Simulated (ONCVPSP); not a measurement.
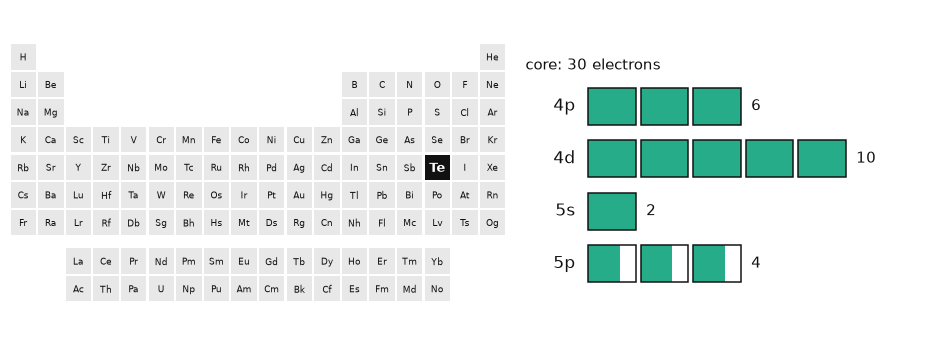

Figure 1. Left, the place of tellurium in the periodic table; right, the valence shells of the reference configuration: a box for each of the 2l + 1 orbitals, shaded by the share of the shell that is filled, with the electron count at the right. The shells are those of the unaltered input.

## Pseudopotential generation for Te

System: tellurium (Te, Z = 52), core [Ar] 3d10 4s2, reference valence 4p6 4d10 5s2 5p4, valence charge 22. (This line and the method describe the unaltered input from which the odd one was made.)
Method: ONCV potential, LDA (Perdew-Wang 92), non-relativistic, made with ONCVPSP 4.0.1.

### Input file
```
# ATOM AND REFERENCE CONFIGURATION
# atsym  z   nc   nv     iexc    psfile
  Te 52.00    7    4  -001012      upf
#
#   n    l    f
    1    0    2.00
    2    0    2.00
    2    1    6.00
    3    0    2.00
    3    1    6.00
    3    2   10.00
    4    0    2.00
    4    1    6.00
    4    2   10.00
    5    0    2.00
    5    1    4.00
#
# PSEUDOPOTENTIAL AND OPTIMIZATION
# lmax
    1
#
#   l,   rc,      ep,       ncon, nbas, qcut
    0    1.90    0.00    3    6    3.10
    1    1.30    0.00    4    8   13.00
    2    1.55    0.00    3    8   11.60
#
# LOCAL POTENTIAL
# lloc, lpopt,  rc(5),   dvloc0
    4    5    1.25    4.00
#
# VANDERBILT-KLEINMAN-BYLANDER PROJECTORs
# l, nproj, debl
    0    2    3.50
    1    2    0.60
    2    3    1.70
#
# MODEL CORE CHARGE
# icmod, fcfact, rcfact
    0    0.00    0.00
#
# LOG DERIVATIVE ANALYSIS
# epsh1, epsh2, depsh
   -6.00    5.00    0.04
#
# OUTPUT GRID
# rlmax, drl
    6.00    0.01
#
# TEST CONFIGURATIONS
# ncnf
    4
# nvcnf
#   n    l    f
    4
    4    1    6.00
    4    2   10.00
    5    0    2.00
    5    1    3.00
#
    4
    4    1    6.00
    4    2   10.00
    5    0    2.00
    5    1    2.00
#
    4
    4    1    6.00
    4    2   10.00
    5    0    2.00
    5    1    1.00
#
    4
    4    1    6.00
    4    2   10.00
    5    0    1.00
    5    1    4.00
#
```

The log's header says scalar-relativistic, as this program prints it for non-relativistic runs too.

Hardware: 1 CPU thread, shared host.

Run as:
```bash
oncvpspnr.x < Te.dat > Te.out
```

### Log (extracts)
```
ONCVPSP  (Optimized Norm-Conservinng Vanderbilt PSeudopotential)
scalar-relativistic version 4.0.1

ONCVPSP  (Optimized Norm-Conservinng Vanderbilt PSeudopotential)
scalar-relativistic version 4.0.1 03/01/2019

While it is not required under the terms of the GNU GPL, it is
suggested that you cite D. R. Hamann, Phys. Rev. B 88, 085117 (2013)
in any publication utilizing these pseudopotentials.

Read ERROR, input data file line  25
Program will stop
```

### What the run reported

```tsv
quantity	value
outcome	refused by the program
```

### What went wrong

The input is odd on purpose: lmax lowered by one with the lists unchanged. The generator stopped with the message “Read ERROR, input data file line 25”.

Run time: the ONCVPSP run behind this lasted 0.01 s of wall time on one thread (processor not recorded).
